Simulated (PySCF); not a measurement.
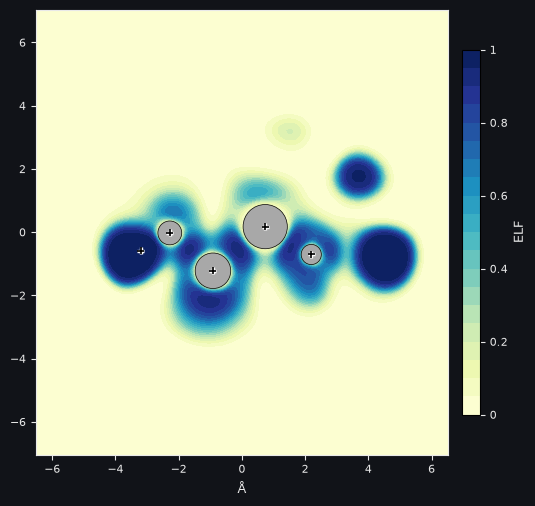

The ELF on a plane through atoms (crosses mark nuclei in the plane; grey discs cover the cores).

Method: PBE0/pcSseg-1, SCF density, gas phase, non-relativistic in PySCF 2.14.0.

Candidates:
A. C₄H₁₂N₂SSi₂
B. C₅H₁₀O₃SSi
C. C₃H₁₆BNSi₃

Q: Which candidate gave the map?

A: Candidate A: C₄H₁₂N₂SSi₂ on the plane of atoms Si7, S8 and C9, which holds N, Si, S, C and H. Si–N (1.71 Å): the ELF peaks at about 0.90 between the atoms (a polar covalent bond). C–S (1.82 Å): the ELF peaks at about 0.90 between the atoms: a shared electron pair.

Timing: 3 timed runs behind this (PBE0/pcSseg-1 NMR shielding; inputs of 20 to 24 atoms) took 2.8 to 3.5 min of wall time each, on one thread of Intel Xeon at 2.5 GHz. The hosts were shared with other jobs.
